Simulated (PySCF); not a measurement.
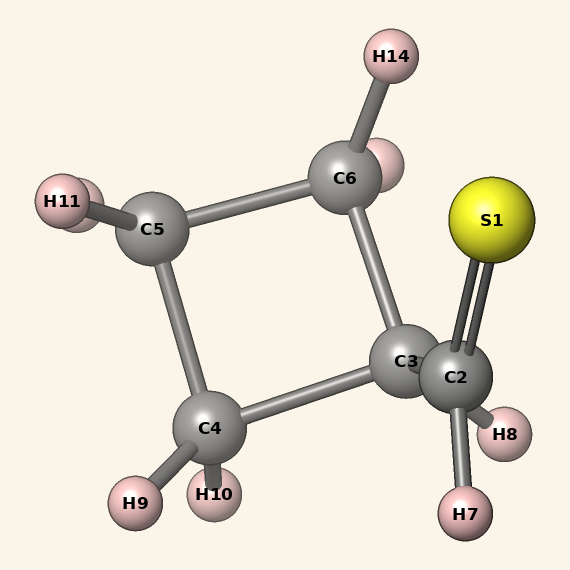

C3 lies behind C2. The molecule seen a little off the C2–C3 bond, C2 in front. Atoms fade into the background with distance from the viewer. Geometry: a frame of a GFN2-xTB molecular-dynamics simulation, not a minimum.

**What is the torsion angle S1–C2–C3–C4? The sign is positive where the front bond must turn clockwise to cover the back bond.**

−111°, anticlinal.

The PBE0/pcSseg-1 NMR shielding run behind this (14 atoms in its input) took 33 s (wall time) on one thread (processor not recorded).
